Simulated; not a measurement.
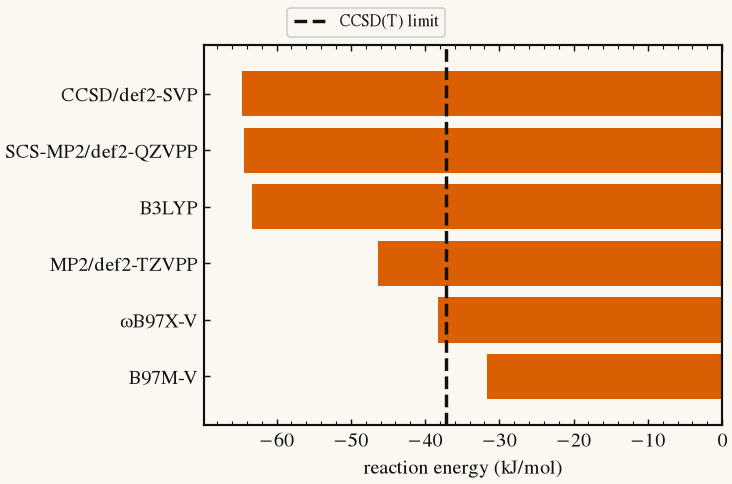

Electronic reaction energy of Al₂Si₂H₈O ([AlH2][SiH2][O][AlH][SiH3]) + InHOF₂ ([OH][In]([F])[F]) → InSiH₃OF₂ ([F][In]([F])[O][SiH3]) + Al₂SiH₆O ([AlH2][O][SiH2][AlH2]) (SMILES in brackets) at several levels (functionals in def2-TZVPP unless a basis is named), isolated molecules at PBE0-D4 triple-zeta geometries, minima by their frequencies, no zero-point or thermal terms. The line is frozen-core CCSD(T) at the basis limit (MP2 extrapolated from triple and quadruple zeta, plus CCSD(T) less MP2 in a smaller set). No dispersion term is added to B3LYP. The distance of CCSD/def2-SVP, SCS-MP2/def2-QZVPP and MP2/def2-TZVPP to the limit includes basis error. Core potentials past Kr.

**What range do the values span, the line included?**

From −64.6 kJ/mol (CCSD/def2-SVP) to −31.7 kJ/mol (B97M-V).

**Which level comes closest to the line (CCSD(T) limit), and which misses most?**

Closest ωB97X-V (−38.3 kJ/mol), against −37.2 kJ/mol; farthest CCSD/def2-SVP (−64.6 kJ/mol).

Note: outer-core shells are correlated without core-valence functions, which makes the correlated values less sure; spin-orbit coupling is left out, and with In it can shift these values; one conformer of each flexible molecule.
